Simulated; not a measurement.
```
CELL_PARAMETERS angstrom
3.88699 0.00000 0.00000
0.00000 3.88699 0.00000
0.00000 0.00000 18.07458
ATOMIC_POSITIONS crystal
Zn 0.00000 0.00000 0.25103
Zn 0.50000 0.50000 0.25103
O 0.00000 0.50000 0.28076
O 0.50000 0.00000 0.22131
F 0.25000 0.75000 0.40746
```

A point of a scan over the structure, not its minimum; not relaxed (largest force 0.7 eV/Å); PAW files of the earlier set (soft_1); spin-polarised.

Computed with DFT PBE+D3(BJ), scalar-relativistic, plane waves, PAW.

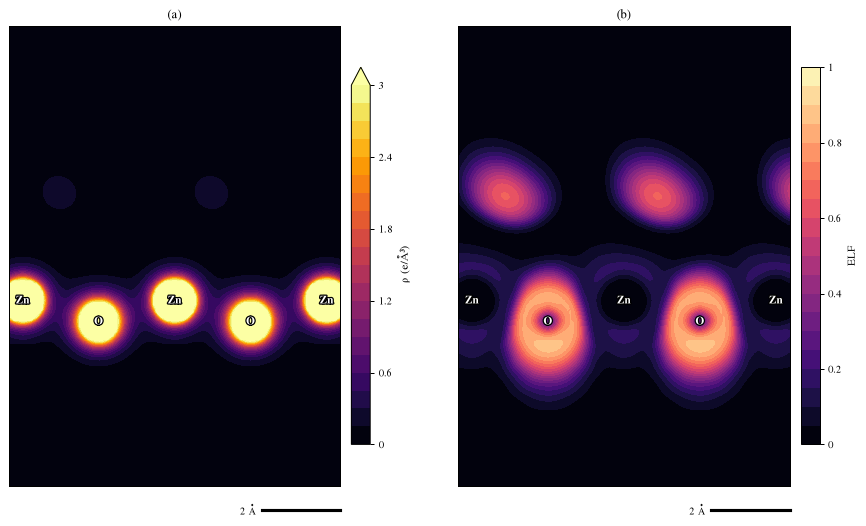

Zn2O2F (slab). (a) valence charge density (pseudo); (b) ELF on the (010) plane of the calculation cell, a cut from vacuum to vacuum.

Core electrons are frozen (PAW), and the valence fields are smoothed inside the atomic spheres.

Describe what can be read from this map.

The plane passes through Zn and O nuclei.
Zn–O (2.02 Å): ρ is about 0.55 e/Å³ halfway; the ELF peaks at about 0.80 in the valence shell of O, 0.6 Å from its nucleus, and is about 0.20 at the midpoint: no shared electron pair shows on this line.
The density dies away to nearly zero in the vacuum.

Metal or insulator at this level of theory?

It is gapped, with a Kohn–Sham gap of 0.31 eV on the k-point mesh, an upper bound to the gap of this method.

Cost: the PBE+D3(BJ) single point behind this (5 atoms in its input) took 66 s of wall time on one thread of Arm Neoverse V2, with a peak memory of 0.51 GiB. Launch command: `dft run input.yaml --threads 1 --pin off --max-ram 3072MiB --backend cpu --events-out ev --progress --plain --runs-dir out`. The host was shared with other jobs. The program was a development build.
